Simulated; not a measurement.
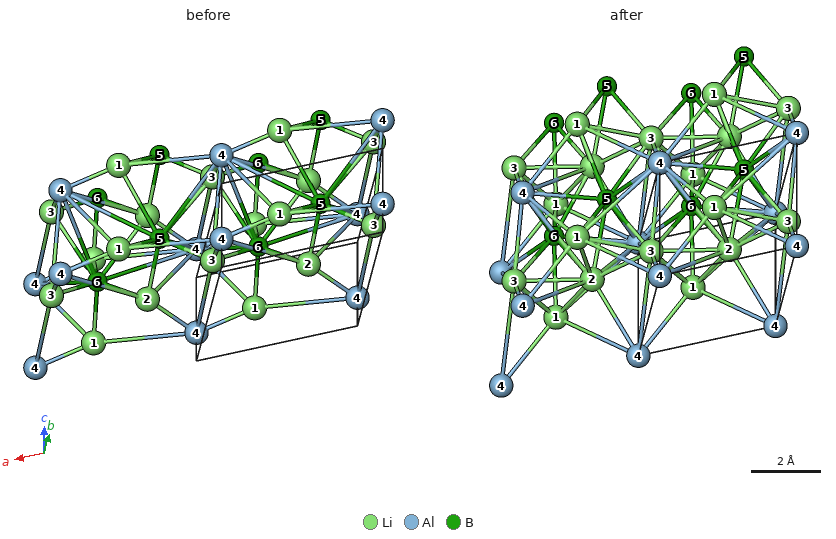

The structure of a crystal of Li$_{3}$AlB$_{2}$ (a generated structure, set up in P31m) (coarse preliminary run) before (left) and after (right) a relaxation, at one scale.

Style: ball-and-stick. Shown: the cell of the calculation, repeated 2 × 1 × 2 with one cell outlined, from a free direction.

Computed with DFT PBE, scalar-relativistic, plane waves, PAW. Settings: plane-wave cutoff 420 eV; k-point mesh 6 × 6 × 6; occupations gaussian; smearing width 0.1 eV; no spin polarisation; cell and atoms relaxed; force threshold 0.04 eV/Å; at most 70 steps.

What changed between the two?

Over 18 accepted moves (21 points after the start) the energy falls by 7.395 eV per cell of the calculation. Largest force component: 4.1 eV/Å at the start, 0.011 eV/Å at the end. The pressure goes from 23.98 to 0.04 GPa. The line search rejected the trial step at point 19 of the run, counted from 0. At 2 points the geometry stayed and the basis and grid were re-selected for the new cell (energy shift of 77.8 meV per cell of the calculation at most each time). The atom that moves furthest relative to the cell is Al4 (1.32 Å along −c). Largest moves by element: Al 1.32 Å, B 0.57 Å, Li 0.17 Å. The volume changes by −1.9 %, with a = b 5.026 → 4.280 Å (−14.9 %), c 2.897 → 3.919 Å (+35.2 %). Some distances before and after: Li1–Al4 4.053 → 3.236 Å, Al4–B5 3.223 → 2.471 Å, Li1–Al4 (another image) 1.864 → 2.596 Å, Li1–Li2 2.789 → 2.268 Å. New near contacts form, among them: Li1–Li2 (2.79 → 2.27 Å), Li1–Li3 (2.79 → 2.27 Å), Li2–Li3 (2.79 → 2.27 Å). Among the angles between lasting bonds that change: Li1–Al4–Li2 115.0° → 69.4°, Al4–Li2–B5 96.2° → 59.6°, Li1–B6–Li2 92.3° → 57.5°. The space group (tolerance 0.01 Å) goes from P31m (No. 157) to P-62m (No. 189). The run took 2.9 min on 1 thread of Intel(R) Xeon(R) Processor @ 2.50GHz (Skylake/Cascade Lake), on a shared host, peak memory 0.39 GiB.
